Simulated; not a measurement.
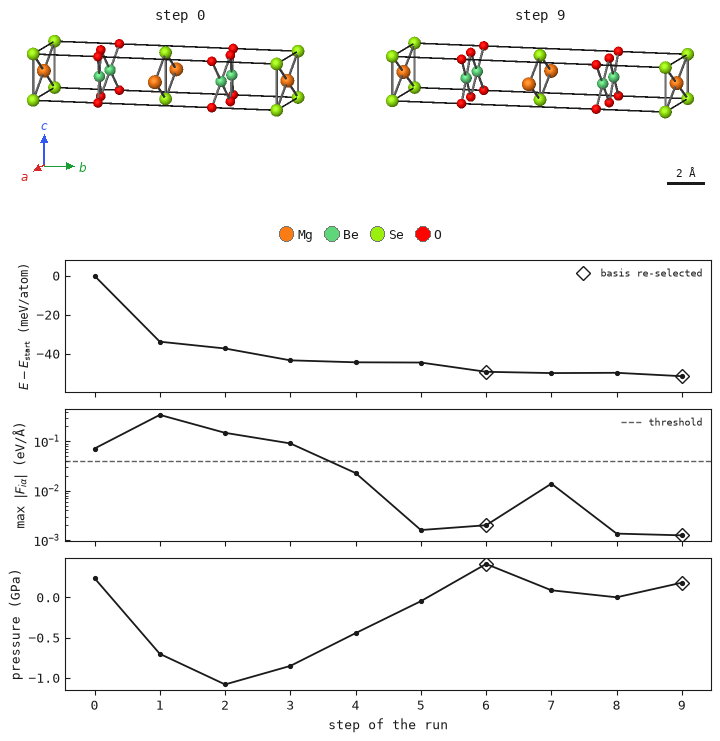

First and last geometry of a relaxation of solid MgBe2SeO2 (a generated structure, set up in Cmmm) (coarse preliminary run), with the history of the run. The picture is a ball-and-stick view of the conventional cell (2 times the calculation's cell), seen slightly off an axis. Lengths and directions refer to the drawn axes.

Level of theory: DFT PBE, scalar-relativistic, plane waves, PAW.

Input
```yaml
crystal:
  lattice:
    - [2.3400706762, -6.9615491532, 0.0]
    - [2.3400706762, 6.9615491532, 0.0]
    - [0.0, 0.0, 2.5933545022]
  atoms:
    - { symbol: Mg, position: [0.5, 0.5, 0.5] }
    - { symbol: Be, position: [0.5, 0.0, 0.5] }
    - { symbol: Be, position: [0.0, 0.5, 0.5] }
    - { symbol: Se, position: [0.0, 0.0, 0.0] }
    - { symbol: O, position: [0.7338635003, 0.2661364997, 0.0] }
    - { symbol: O, position: [0.2661364997, 0.7338635003, 0.0] }
basis:
  ecutwfc: 420
kpoints:
  mp_grid: { grid: [4, 4, 6] }
hamiltonian:
  xc: pbe
scf:
  occupations: { method: gaussian, width: 0.1 }
  lower_state_search: "off"
output:
  forces: true
  stress: true
  eigenvalues: true
relax:
  adjacent_minimum: "off"
  f_tol: 0.04
  max_steps: 70
  cell: { stress_tol: 0.4 }
```

Run as
```bash
dft run input.yaml --threads 1 --pin off --max-ram 2560MiB --backend cpu --events-out ev --progress --plain --runs-dir out
```

Read the history and describe the run.

Answer. It converged. Over 7 accepted moves (9 points after the start) the energy falls by 51.5 meV per atom. Largest force component: 0.071 eV/Å at the start, 0.0013 eV/Å at the end. The pressure goes from 0.24 to 0.18 GPa. At 2 points the geometry stayed and the basis and grid were re-selected for the new cell (energy shift of 4.7 meV per atom at most each time). The largest moves relative to the cell, 0.20 Å, are those of O5 and O6. O6 goes along +b. Be and Mg and Se stay in place. Cell: a 4.680 → 4.864 Å (+3.9 %), b 13.923 → 15.619 Å (+12.2 %), c 2.593 → 2.487 Å (−4.1 %). Volume +11.8 %. Among the contacts that change: Se4–Se4 2.593 → 2.487 Å, Mg1–Mg1 2.593 → 2.487 Å, Mg1–Se4 2.675 → 2.732 Å, Be2–O5 1.761 → 1.740 Å. Bond angles that change, for instance: Be2–O5–Be3 165.3° → 176.4°, Be2–O5–Be3 83.3° → 88.7°, Mg1–Se4–Mg1 122.0° → 125.8°. The space group stays Cmmm (No. 65).

```json
{"step": "0", "E − E(0), meV/atom": "0.00", "largest force component, eV/Å": "0.0714", "pressure, GPa": "0.24", "volume, Å³/atom": "14.082", "note": ""}
{"step": "1", "E − E(0), meV/atom": "-33.76", "largest force component, eV/Å": "0.3418", "pressure, GPa": "-0.70", "volume, Å³/atom": "14.509", "note": ""}
{"step": "2", "E − E(0), meV/atom": "-37.25", "largest force component, eV/Å": "0.1483", "pressure, GPa": "-1.08", "volume, Å³/atom": "14.959", "note": ""}
{"step": "3", "E − E(0), meV/atom": "-43.32", "largest force component, eV/Å": "0.0905", "pressure, GPa": "-0.85", "volume, Å³/atom": "14.902", "note": ""}
{"step": "4", "E − E(0), meV/atom": "-44.33", "largest force component, eV/Å": "0.0228", "pressure, GPa": "-0.44", "volume, Å³/atom": "15.048", "note": ""}
{"step": "5", "E − E(0), meV/atom": "-44.45", "largest force component, eV/Å": "0.0016", "pressure, GPa": "-0.05", "volume, Å³/atom": "15.091", "note": ""}
{"step": "6", "E − E(0), meV/atom": "-49.20", "largest force component, eV/Å": "0.0020", "pressure, GPa": "0.42", "volume, Å³/atom": "15.091", "note": "same geometry, new basis"}
{"step": "7", "E − E(0), meV/atom": "-49.85", "largest force component, eV/Å": "0.0139", "pressure, GPa": "0.09", "volume, Å³/atom": "15.498", "note": ""}
{"step": "8", "E − E(0), meV/atom": "-49.71", "largest force component, eV/Å": "0.0014", "pressure, GPa": "0.00", "volume, Å³/atom": "15.745", "note": ""}
{"step": "9", "E − E(0), meV/atom": "-51.45", "largest force component, eV/Å": "0.0013", "pressure, GPa": "0.18", "volume, Å³/atom": "15.745", "note": "same geometry, new basis"}
```

Limits of the set-up: the k-point mesh may be coarse for a cell with partly filled bands.

Cost: the PBE cell relaxation behind this (6 atoms in its input) needed 25 s on one thread of Intel Xeon 6975P-C (Granite Rapids), with a peak memory of 0.49 GiB. The host was shared, so the time is rough. The program was a development build.
